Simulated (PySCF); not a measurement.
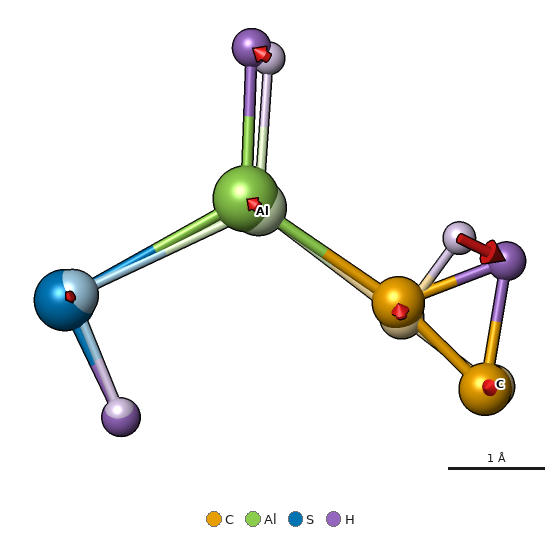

This is a relaxation of C$_{2}$H$_{3}$AlS. The starting structure is drawn faded, the final one solid; red arrows show the displacements, at their true length. The two geometries are superimposed by the best rigid fit.

The picture is a ball-and-stick view, seen face on.



Theory: RKS PBE-D4/def2-SVP, density fitting in PySCF. 

> What did the optimiser do to the structure, and how much energy did it gain?

The largest move after the best rigid fit is that of an H atom, 0.62 Å. By element the largest moves are H 0.62 Å, C 0.19 Å, Al 0.17 Å, S 0.11 Å. Among the contacts that change: C–H 1.649 → 1.363 Å, C–H 1.060 → 1.222 Å, C–C 1.210 → 1.289 Å, Al–C 1.901 → 1.941 Å. Bond angles that change, for instance: Al–C–H 87.3° → 124.8°, C–C–H 92.9° → 65.7°, C–C–Al 179.8° → 169.5°. The energy falls by 71.7 kJ/mol in 13 geometry steps. Cost: 67 s on 2 threads of Intel Xeon @ 2.60GHz, on a shared host.
